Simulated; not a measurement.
# The MXene Nb2C1: bands and core levels

What would XPS and angle-resolved spectra of the MXene Nb2C1 look like?

Program: an electronic-structure code. Level of theory: DFT, PBE, plane-wave PAW, default files, scalar-relativistic, in the first sound run; inputs show where later runs differ. Results are calculated unless marked as measured.

### Step 1. Set-up

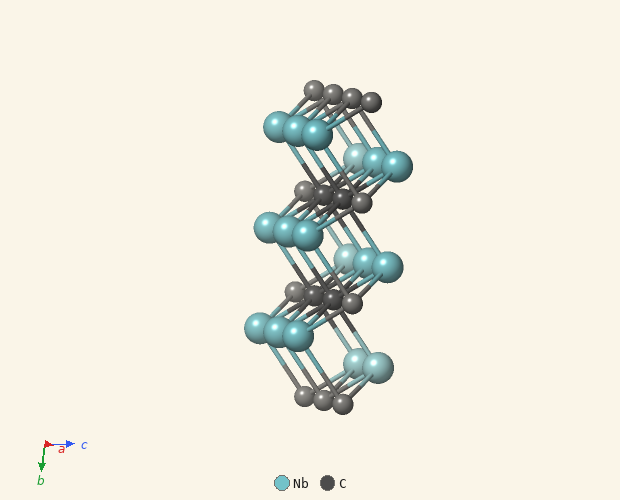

The cell as given, from the side, with the c axis across the page (niobium teal, carbon dark grey). Some periodic images of atoms are drawn too.

The cell holds 12 atoms: 8 Nb and 4 C. Its edges and angles: a = 6.280 Å, b = 6.280 Å, c = 17.400 Å, α = 90.0°, β = 90.0°, γ = 120.0°. It derives from Nb2C1. How the cell was made: MXene sheet; termination: bare; lattice typed at the start. Regions: L1, 4 atoms (4 Nb); L2, 4 atoms (4 C); L3, 4 atoms (4 Nb). Vacuum lies along c.

As a file:

```cif
data_structure
_symmetry_space_group_name_H-M 'P 1'
_symmetry_Int_Tables_number 1
_cell_length_a 6.2800
_cell_length_b 6.2800
_cell_length_c 17.4000
_cell_angle_alpha 90.000
_cell_angle_beta 90.000
_cell_angle_gamma 120.000
_cell_volume 594.29
loop_
_atom_site_label
_atom_site_type_symbol
_atom_site_fract_x
_atom_site_fract_y
_atom_site_fract_z
_atom_site_occupancy
Nb1 Nb 0.33333 0.66667 0.56897 1
Nb2 Nb 0.33333 0.16667 0.56897 1
Nb3 Nb 0.83333 0.66667 0.56897 1
Nb4 Nb 0.83333 0.16667 0.56897 1
C5 C 0.16667 0.33333 0.50000 1
C6 C 0.16667 0.83333 0.50000 1
C7 C 0.66667 0.33333 0.50000 1
C8 C 0.66667 0.83333 0.50000 1
Nb9 Nb 0.00000 0.00000 0.43103 1
Nb10 Nb 0.00000 0.50000 0.43103 1
Nb11 Nb 0.50000 0.00000 0.43103 1
Nb12 Nb 0.50000 0.50000 0.43103 1
```

### Step 2. Relaxing the atoms

The cut or typed positions aren't at rest, and spectra shift with geometry, so the relaxation comes first.

The input, input.yaml:

```yaml
crystal:
  lattice:
    - [6.28, 0.0, 0.0]
    - [-3.14, 5.4386395358, 0.0]
    - [0.0, 0.0, 17.4]
  atoms:
    - { symbol: Nb, position: [0.333333333, 0.666666667, 0.568965517] }
    - { symbol: Nb, position: [0.333333333, 0.166666667, 0.568965517] }
    - { symbol: Nb, position: [0.833333333, 0.666666667, 0.568965517] }
    - { symbol: Nb, position: [0.833333333, 0.166666667, 0.568965517] }
    - { symbol: C, position: [0.166666667, 0.333333333, 0.5] }
    - { symbol: C, position: [0.166666667, 0.833333333, 0.5] }
    - { symbol: C, position: [0.666666667, 0.333333333, 0.5] }
    - { symbol: C, position: [0.666666667, 0.833333333, 0.5] }
    - { symbol: Nb, position: [0.0, 0.0, 0.431034483] }
    - { symbol: Nb, position: [0.0, 0.5, 0.431034483] }
    - { symbol: Nb, position: [0.5, 0.0, 0.431034483] }
    - { symbol: Nb, position: [0.5, 0.5, 0.431034483] }
kpoints:
  mp_grid: { grid: [6, 6, 1] }
scf:
  occupations: { method: fermi_dirac, width: 0.05 }
  n_extra_bands: 11
hamiltonian:
  xc: pbe
  pseudopotentials: { kind: paw }
output:
  forces: true
  write_potential: true
  volumetric_format: []
relax:
  f_tol: 0.03
  max_steps: 45
  cell: { fix: [c, alpha, beta] }
```

Launch:

```console
dft run input.yaml --threads 4 --pin off --max-ram 14336MiB --backend cpu --events-out ev --progress --plain --runs-dir out
```

Numbers of over 12 decimals in the logs are rounded to 6 here.

What it wrote:

```text
scf.n_extra_bands = 11 over 60 filled bands (N_el = 120.0): the run solves 71 bands
Engine: dft, aarch64-unknown-linux-gnu
Pseudopotentials: kind: paw
Pseudopotential: Nb, paw, valence charge 13, recommended cutoff 420 eV (normal), Nb.paw
Pseudopotential: C, paw, valence charge 4, recommended cutoff 420 eV (normal), C.paw
Functional definition: PBE
  parameter kappa = 0.804
  parameter beta = 0.066725
  exchange = pbe_x(kappa = kappa, mu = beta*pi^2/3)
  correlation = pbe_c(beta = beta)
Crystal: 12 atoms, lattice volume = 594.291 Å³
Basis set: ecut = 420 eV, 11639 PW (Γ), exchange–correlation on 90×90×240 points (8 copies of the dense FFT grid, shifted against one another)
Bands: 71, of which v1, the nominal top of the filled ones, is band 60 counted from 1 (59 counted from 0)
Symmetry: 48 space group operations
Space group: P-3m1 (ITA 164), of the structure as read, at distance tolerance 8.4e-5 Å
k-points: 7 of 36
Non-local potential: Nb, projectors of the file, l = 0: 3, l = 1: 2, l = 2: 2, l = 3: 1
Non-local potential: C, projectors of the file, l = 0: 2, l = 1: 2, l = 2: 1
PAW form: soft (Blöchl's): semilocal exchange-correlation on the pseudo side does not see the compensation charge
PAW one-centre angular grid: Nb, 590 points (default); XC on 64 Gauss nodes
PAW one-centre angular grid: C, 110 points (default); XC on 64 Gauss nodes
Initial density: superposition of atomic densities (neutral atoms: chi_scale 0, normalization atom), corrected by the library's trained network
Initial wavefunctions: pseudopotential atomic-orbital guess
Functional: x = pbe(κ = 0.804, μ = 0.219515), c = pbe(β = 0.066725)
SCF iter   1: F=—  HF=-37418.193266 eV  |F-HF|=—  |Δ(HF+E_count)|=         —  Δρ=4.54e-3  dr2=1.43e-1  ethr=1.77e-3  ⟨swp⟩=8.3  Hψ=2256  notcnv=0  defer=1
preconditioner: auto → LDOS  [metal: Δε(μ)=0.017 eV  Ē_g=5.156 eV  σ=0.050 eV  W_gap=0.08  n_scr=82 (ndim 8)  ℏωp=11.4 eV  f_vac=0.600  D(μ)=11.52/eV (n_scr^D=64)  β→1.0]
SCF iter   2: F=—  HF=-37418.180857 eV  |F-HF|=—  |Δ(HF+E_count)|=   1.24e-2  Δρ=2.44e-3  dr2=5.01e-2  ethr=1.19e-4  ⟨swp⟩=3.0  Hψ=1140  notcnv=0  defer=3
SCF iter   3: F=—  HF=-37418.176838 eV  |F-HF|=—  |Δ(HF+E_count)|=   4.02e-3  Δρ=1.37e-3  dr2=2.06e-2  ethr=4.17e-5  ⟨swp⟩=2.4  Hψ=912  notcnv=0  defer=3
SCF iter   4: F=—  HF=-37418.173981 eV  |F-HF|=—  |Δ(HF+E_count)|=   2.86e-3  Δρ=5.69e-4  dr2=3.32e-3  ethr=1.72e-5  ⟨swp⟩=2.0  Hψ=614  notcnv=0  defer=3
SCF iter   5: F=—  HF=-37418.173488 eV  |F-HF|=—  |Δ(HF+E_count)|=   4.93e-4  Δρ=1.26e-4  dr2=1.35e-4  ethr=2.77e-6  ⟨swp⟩=2.0  Hψ=689  notcnv=0  defer=3
SCF iter   6: F=—  HF=-37418.173512 eV  |F-HF|=—  |Δ(HF+E_count)|=   2.44e-5  Δρ=2.59e-5  dr2=1.71e-5  ethr=1.12e-7  ⟨swp⟩=2.4  Hψ=888  notcnv=0  defer=3
SCF iter   7: F=—  HF=-37418.173226 eV  |F-HF|=—  |Δ(HF+E_count)|=   2.86e-4  Δρ=1.15e-5  dr2=6.95e-7  ethr=1.42e-8  ⟨swp⟩=2.4  Hψ=848  notcnv=0  defer=3
SCF iter   8: F=-37418.173226 eV  HF=-37418.173226 eV  |F-HF|=1.37e-9  |Δ(HF+E_count)|=   2.18e-7  Δρ=3.33e-6  dr2=9.37e-8  ethr=8.33e-11  ⟨swp⟩=11.9  Hψ=4304  notcnv=0
SCF 1 converged in 8 iterations: F = -37418.173226 eV  dr2 = 9.37e-8
  greatest PAW one-centre occupation: 0.998 electrons in one spin orbital (limit 2), on the Nb atom at site 11 (counted from 0), in its partial waves of l = 0
relax step   1: F+E_penalty+E_count = -37418.17322645 eV  Δ(F+E_penalty+E_count) = +0.000e0 eV  max|allowed force component| = 5.138e-1 eV/Å  Δτ_max = 0.0000 Å  P = -1.469 GPa  Ω = 594.291 Å³  fix = [c, alpha, beta]  reactions: c -1.331 GPa  (8 SCF iters, dr2 threshold 1.00e-7 eV, accepted)
Crystal: 12 atoms, lattice volume = 582.995 Å³
Basis set: ecut = 420 eV, 11411 PW (Γ), exchange–correlation on 90×90×240 points (8 copies of the dense FFT grid, shifted against one another)
Initial density: handed on by an earlier stage of this run
Initial wavefunctions: those handed on with the density
iter 1 solved again at ethr=1.95e-4 eV; its pass at ethr=3.10e-3 eV (dr2=2.34e-1 eV) is discarded
SCF iter   1: F=—  HF=-37418.266527 eV  |F-HF|=—  |Δ(HF+E_count)|=         —  Δρ=4.13e-3  dr2=2.42e-1  ethr=1.95e-4  ⟨swp⟩=2.9  Hψ=2490  notcnv=0
preconditioner: auto → LDOS  [metal: Δε(μ)=0.088 eV  Ē_g=5.329 eV  σ=0.050 eV  W_gap=0.36  n_scr=82 (ndim 8)  ℏωp=11.5 eV  f_vac=0.606  D(μ)=11.18/eV (n_scr^D=64)  β→1.0]
SCF iter   2: F=—  HF=-37418.273052 eV  |F-HF|=—  |Δ(HF+E_count)|=   6.53e-3  Δρ=4.58e-3  dr2=2.65e-1  ethr=1.95e-4  ⟨swp⟩=3.7  Hψ=945  notcnv=0
SCF iter   3: F=—  HF=-37418.225296 eV  |F-HF|=—  |Δ(HF+E_count)|=   4.78e-2  Δρ=5.29e-4  dr2=1.31e-3  ethr=1.95e-4  ⟨swp⟩=2.3  Hψ=846  notcnv=0  defer=3
SCF iter   4: F=—  HF=-37418.224773 eV  |F-HF|=—  |Δ(HF+E_count)|=   5.22e-4  Δρ=1.46e-4  dr2=1.57e-4  ethr=1.09e-6  ⟨swp⟩=2.9  Hψ=894  notcnv=0  defer=3
SCF iter   5: F=—  HF=-37418.224537 eV  |F-HF|=—  |Δ(HF+E_count)|=   2.36e-4  Δρ=2.93e-5  dr2=6.09e-6  ethr=1.30e-7  ⟨swp⟩=3.0  Hψ=1029  notcnv=0  defer=3
SCF iter   6: F=—  HF=-37418.224544 eV  |F-HF|=—  |Δ(HF+E_count)|=   6.51e-6  Δρ=1.32e-5  dr2=1.80e-6  ethr=1.00e-9  ⟨swp⟩=13.0  Hψ=4766  notcnv=0
SCF iter   7: F=-37418.224543 eV  HF=-37418.224543 eV  |F-HF|=7.31e-8  |Δ(HF+E_count)|=   3.71e-7  Δρ=3.62e-6  dr2=6.57e-8  ethr=1.00e-9  ⟨swp⟩=11.9  Hψ=4414  notcnv=0
SCF 2 converged in 7 iterations: F = -37418.224543 eV  dr2 = 6.57e-8
relax step   2: F+E_penalty+E_count = -37418.22454339 eV  Δ(F+E_penalty+E_count) = -5.132e-2 eV  max|allowed force component| = 3.112e-1 eV/Å  Δτ_max = 0.0232 Å  P = +0.803 GPa  Ω = 582.995 Å³  energy of the carried Pulay correction = +2.923e-3 eV  fix = [c, alpha, beta]  reactions: c +0.806 GPa  (7 SCF iters, dr2 threshold 1.20e-6 eV, accepted)
Crystal: 12 atoms, lattice volume = 585.728 Å³
Basis set: ecut = 420 eV, 11447 PW (Γ), exchange–correlation on 90×90×240 points (8 copies of the dense FFT grid, shifted against one another)
iter 1 solved again at ethr=3.02e-5 eV; its pass at ethr=3.10e-3 eV (dr2=3.62e-2 eV) is discarded
SCF iter   1: F=—  HF=-37418.248991 eV  |F-HF|=—  |Δ(HF+E_count)|=         —  Δρ=1.54e-3  dr2=3.41e-2  ethr=3.02e-5  ⟨swp⟩=2.1  Hψ=1970  notcnv=0
preconditioner: auto → LDOS  [metal: Δε(μ)=0.014 eV  Ē_g=5.182 eV  σ=0.050 eV  W_gap=0.07  n_scr=82 (ndim 8)  ℏωp=11.5 eV  f_vac=0.604  D(μ)=11.31/eV (n_scr^D=64)  β→1.0]
SCF iter   2: F=—  HF=-37418.249226 eV  |F-HF|=—  |Δ(HF+E_count)|=   2.34e-4  Δρ=1.59e-3  dr2=3.37e-2  ethr=2.84e-5  ⟨swp⟩=2.0  Hψ=769  notcnv=0
SCF iter   3: F=—  HF=-37418.243377 eV  |F-HF|=—  |Δ(HF+E_count)|=   5.85e-3  Δρ=1.72e-4  dr2=1.49e-4  ethr=2.81e-5  ⟨swp⟩=2.0  Hψ=710  notcnv=0
SCF iter   4: F=—  HF=-37418.243037 eV  |F-HF|=—  |Δ(HF+E_count)|=   3.39e-4  Δρ=6.11e-5  dr2=3.15e-5  ethr=1.24e-7  ⟨swp⟩=3.0  Hψ=1033  notcnv=0
SCF iter   5: F=—  HF=-37418.243039 eV  |F-HF|=—  |Δ(HF+E_count)|=   1.54e-6  Δρ=1.57e-5  dr2=1.87e-6  ethr=2.63e-8  ⟨swp⟩=2.7  Hψ=903  notcnv=0
SCF iter   6: F=-37418.243040 eV  HF=-37418.243040 eV  |F-HF|=8.10e-8  |Δ(HF+E_count)|=   1.23e-6  Δρ=4.52e-6  dr2=1.61e-7  ethr=1.00e-9  ⟨swp⟩=12.3  Hψ=4485  notcnv=0
SCF 3 converged in 6 iterations: F = -37418.243040 eV  dr2 = 1.61e-7
relax step   3: F+E_penalty+E_count = -37418.24303981 eV  Δ(F+E_penalty+E_count) = -1.850e-2 eV  max|allowed force component| = 3.690e-2 eV/Å  Δτ_max = 0.0112 Å  P = -0.009 GPa  Ω = 585.728 Å³  energy of the carried Pulay correction = +2.211e-3 eV  fix = [c, alpha, beta]  reactions: c -0.095 GPa  (6 SCF iters, dr2 threshold 1.20e-6 eV, accepted)
[...]
relax step   4: F+E_penalty+E_count = -37418.24328825 eV  Δ(F+E_penalty+E_count) = -2.484e-4 eV  max|allowed force component| = 4.921e-3 eV/Å  Δτ_max = 0.0017 Å  P = +0.011 GPa  Ω = 586.152 Å³  energy of the carried Pulay correction = +2.101e-3 eV  fix = [c, alpha, beta]  reactions: c -0.012 GPa  (5 SCF iters, dr2 threshold 8.51e-8 eV, accepted)
Initial wavefunctions: pseudopotential atomic-orbital guess (no wavefunctions were taken with the density)
iter 1 solved again at ethr=5.21e-7 eV; its pass at ethr=3.10e-3 eV (dr2=6.25e-4 eV) is discarded
SCF iter   1: F=—  HF=-37418.241584 eV  |F-HF|=—  |Δ(HF+E_count)|=         —  Δρ=2.44e-5  dr2=5.76e-7  ethr=5.21e-7  ⟨swp⟩=4.3  Hψ=3907  notcnv=0
eigensolver tolerance schedule: the retry pair's looser diagonalisation over-reported the residual by 1085.31 of it (diagonalisation noise at 0.22 of the residual, at the tolerance the schedule requests for it); recorded, not acted on — ethr = c·dr2/N_el stays at c = 1.0e-1
preconditioner: auto → LDOS  [metal: Δε(μ)=0.014 eV  Ē_g=5.207 eV  σ=0.050 eV  W_gap=0.07  n_scr=82 (ndim 8)  ℏωp=11.5 eV  f_vac=0.604  D(μ)=11.24/eV (n_scr^D=64)  β→1.0]
SCF iter   2: F=—  HF=-37418.241318 eV  |F-HF|=—  |Δ(HF+E_count)|=   2.65e-4  Δρ=7.06e-6  dr2=3.53e-7  ethr=4.80e-10  ⟨swp⟩=3.6  Hψ=1359  notcnv=0
SCF iter   3: F=—  HF=-37418.241318 eV  |F-HF|=—  |Δ(HF+E_count)|=   6.26e-8  Δρ=2.71e-6  dr2=6.40e-8  ethr=2.95e-10  ⟨swp⟩=2.1  Hψ=750  notcnv=0
SCF iter   4: F=—  HF=-37418.241318 eV  |F-HF|=—  |Δ(HF+E_count)|=   1.00e-8  Δρ=7.17e-7  dr2=3.27e-9  ethr=5.34e-11  ⟨swp⟩=2.0  Hψ=651  notcnv=0
SCF iter   5: F=-37418.241318 eV  HF=-37418.241318 eV  |F-HF|=3.20e-10  |Δ(HF+E_count)|=   1.59e-9  Δρ=1.32e-7  dr2=1.16e-10  ethr=1.00e-12  ⟨swp⟩=9.3  Hψ=3754  notcnv=0
SCF 5 converged in 5 iterations: F = -37418.241318 eV  dr2 = 1.16e-10
relax step   5: F+E_penalty+E_count = -37418.24131808 eV  Δ(F+E_penalty+E_count) = +1.970e-3 eV  max|allowed force component| = 4.769e-3 eV/Å  Δτ_max = 0.0000 Å  P = +0.008 GPa  Ω = 586.152 Å³  fix = [c, alpha, beta]  reactions: c -0.012 GPa  stress off target by 1.78e-2 GPa on what of the cell is left free  SCF on the basis re-selected at this cell (its energy is not comparable with the rows above)  (5 SCF iters)
basis re-selected at this cell: Δ(F+E_penalty+E_count) = +1.970e-3 eV, ΔP = -0.003 GPa vs the last step (what re-selecting the basis moved, of the pressure what is left beyond the Pulay correction that the steps carried, after the strain that the cell walked since its last selection, with what the two solves' SCF thresholds leave and, on support functions, any second-order correction that the steps lacked; it is no m [...]
WARN: The output density's exchange-correlation potential varies sharply where the density is thin. Do not read a vacuum level from v_tot or v_xc, or from such a field of the output density. On a cell that repeats whose density bears no net charge and no dipole along the vacuum's axis use v_es (v_loc + v_h of the components); under efield.dipole_correction with no amplitude use v_es + v_field, which holds any externa [...]
SCF converged after 5 iterations
Free energy (F): -37418.241318 eV
Harris-Foulkes:  -37418.241318 eV  (|F-HF|=3.20e-10)
Internal energy: -37418.149205 eV  (E = F + TS)
E sigma→0 (E₀):  -37418.195261 eV
Entropy (-TS):   -0.092113 eV (-7.676 meV/atom)
Fermi energy:    1.916195 eV
--- Per-component energies (eV) ---
  E_band       = -2373.940071
  E_kinetic    = 3506.416742
  E_local      = -70948.236406  (includes V_loc(G=0)·N_el)
  E_nonlocal   = 1059.854684
  E_hartree    = 33413.285034
  E_xc         = -1593.112624
  E_vxc        = -1937.133521  (∫ρ·V_xc dr)
  E_paw        = -24980.030063  (= ΣΔE_a)
  E_vpaw       = -881.413167  (= ΣTr[D̂ρ^β])
  E_aug_tail   = 0.000070  (compensation charges beyond the density's cutoff)
  E_ewald      = 22123.673360
  E_smearing   = -0.092113  (= −TS)
  E_closure    = 0.000000  (closes the sum)
  Σ components = -37418.241318   (vs F -37418.241318, Δ=0.00e0)
--- Forces (eV/Å), atoms counted from 1 ---
  atom   1  Nb    -0.00000000    -0.00000000    -0.00476859
  atom   2  Nb    -0.00000000    -0.00000000    -0.00476859
  atom   3  Nb     0.00000000    -0.00000000    -0.00476859
  atom   4  Nb    -0.00000000    -0.00000000    -0.00476859
  atom   5  C      0.00000000    -0.00000000    -0.00000000
  atom   6  C      0.00000000     0.00000000    -0.00000000
  atom   7  C      0.00000000    -0.00000000     0.00000000
  atom   8  C     -0.00000000     0.00000000    -0.00000000
  atom   9  Nb     0.00000000     0.00000000     0.00476859
  atom  10  Nb     0.00000000     0.00000000     0.00476859
  atom  11  Nb     0.00000000     0.00000000     0.00476859
  atom  12  Nb     0.00000000     0.00000000     0.00476859
  max |Σ_I F_I| component: 9.25e-18 eV/Å
--- Stress (GPa, compression-positive) ---
        0.017800       0.000000       0.000000
       -0.000000       0.017800       0.000000
        0.000000       0.000000      -0.012408
  P = ⅓ Tr σ = 0.0077 GPa (0.077 kbar)
--- Band table (eV; the first three rows and the last of 7) ---
  k-point 0: bands = [... 56 lower, 2.1332, 2.1332, 2.1332, 2.1481, 2.1481, 2.1481, 3.2311, 3.2311, ... 7 higher]
  k-point 1: bands = [... 56 lower, 1.8167, 1.9146, 1.9288, 1.9288, 1.9853, 1.9853, 3.0266, 3.1677, ... 7 higher]
  k-point 2: bands = [... 56 lower, 1.3533, 1.5085, 1.6214, 1.6214, 2.0100, 2.1287, 2.7019, 2.7019, ... 7 higher]
  k-point 6: bands = [... 56 lower, 1.0648, 1.6587, 1.6587, 1.6587, 1.7744, 1.7744, 1.7744, 2.4003, ... 7 higher]
--- Relaxed structure (4 steps of the walk, 4 accepted, 1 SCFs on fresh bases) ---
  F+E_penalty+E_count = -37418.24131808 eV   max|allowed force component| = 4.769e-3 eV/Å   (the final SCF, on the basis selected at the relaxed cell)
  cell:  # Å, volume = 586.1521 Å³
    - [6.236849, 0, 0]
    - [-3.118424, 5.401270, 0]
    - [0, 0, 17.4]
  atoms:
    - { symbol: Nb, position: [0.333333, 0.666667, 0.568178] }
    - { symbol: Nb, position: [0.333333, 0.166667, 0.568178] }
    - { symbol: Nb, position: [0.833333, 0.666667, 0.568178] }
    - { symbol: Nb, position: [0.833333, 0.166667, 0.568178] }
    - { symbol: C, position: [0.166667, 0.333333, 0.5] }
    - { symbol: C, position: [0.166667, 0.833333, 0.5] }
    - { symbol: C, position: [0.666667, 0.333333, 0.5] }
    - { symbol: C, position: [0.666667, 0.833333, 0.5] }
    - { symbol: Nb, position: [1.614182967210298e-19, 0, 0.431822] }
    - { symbol: Nb, position: [2.7755575615628914e-17, 0.5, 0.431822] }
    - { symbol: Nb, position: [0.500000, 0, 0.431822] }
    - { symbol: Nb, position: [0.5, 0.5, 0.431822] }
```

It took 23 s on 4 threads of Arm Neoverse V1, shared host; peak memory 1.4 GiB; 89 s of CPU time.

The steps of the relaxation:

| step | energy less that of the first step (eV) | largest force component (eV/Å) | pressure (GPa) | volume (Å³) |
| --- | --- | --- | --- | --- |
| 1 | 0.0000 | 0.5138 | -1.47 | 594.29 |
| 2 | -0.0513 | 0.3112 | 0.80 | 583.00 |
| 3 | -0.0698 | 0.0369 | -0.01 | 585.73 |
| 4 | -0.0701 | 0.0049 | 0.01 | 586.15 |
| 5* | -0.0681 | 0.0048 | 0.01 | 586.15 |

Relaxation steps marked * repeat the geometry before them on a plane-wave basis chosen anew for their cell, so energy and pressure can jump there.

Forces are held to the 48 operations that the run works with; a distortion that breaks them can't arise in this run.

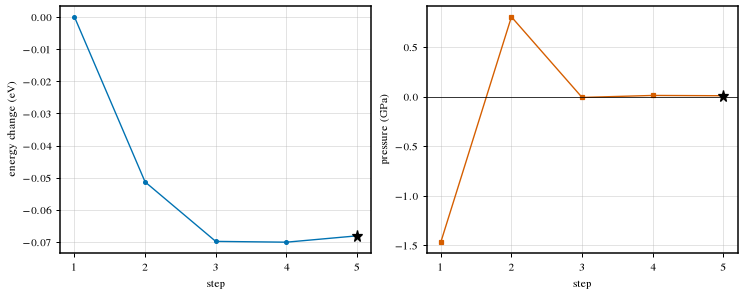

Energy and pressure along the relaxation. Stars mark steps on a basis chosen anew.

| cell as run | before | after | change |
| --- | --- | --- | --- |
| a (Å) | 6.280 | 6.237 | -0.7 % |
| b (Å) | 6.280 | 6.237 | -0.7 % |

The atoms that moved most (Å, along periodic axes as changes of fractional coordinates times the final cell, across vacuum about the mean position):

| atom | dx | dy | dz | length |
| --- | --- | --- | --- | --- |
| Nb1 | 0.000 | 0.000 | -0.014 | 0.014 |
| Nb2 | 0.000 | 0.000 | -0.014 | 0.014 |
| Nb3 | 0.000 | 0.000 | -0.014 | 0.014 |
| Nb4 | 0.000 | 0.000 | -0.014 | 0.014 |
| Nb12 | 0.000 | 0.000 | 0.014 | 0.014 |
| Nb11 | 0.000 | 0.000 | 0.014 | 0.014 |
| Nb10 | 0.000 | 0.000 | 0.014 | 0.014 |
| Nb9 | 0.000 | 0.000 | 0.014 | 0.014 |

Numbers from this step:

| Property | Result |
| --- | --- |
| free energy | -37418.2413 eV |
| energy at zero smearing | -37418.1953 eV |
| smearing term TS | 0.09211 eV |
| Fermi energy | 1.916 eV |
| symmetry operations | 48 |
| pressure | 0.007731 GPa |
| work function, upper face | 4.531 eV |
| work function, lower face | 4.531 eV |

The relaxation ends with a largest force component of 0.0048 eV/Å.

(Part 1 of 4 ends here.)

[Logs are printed without paths, hosts, clocks, repeated set-up lines and the standing remarks that a program may print on its own settings, such as how far it seeks lower states.]

[Hosts, paths, dates, database ids (printed as entryN), source tags and the programs' standing remarks are cut or masked in the printed files.]

[Maps of the electrostatic potential energy from the program leave out the sawtooth potential of an applied field or a dipole correction, so their vacuum need not be flat; work functions include it.]
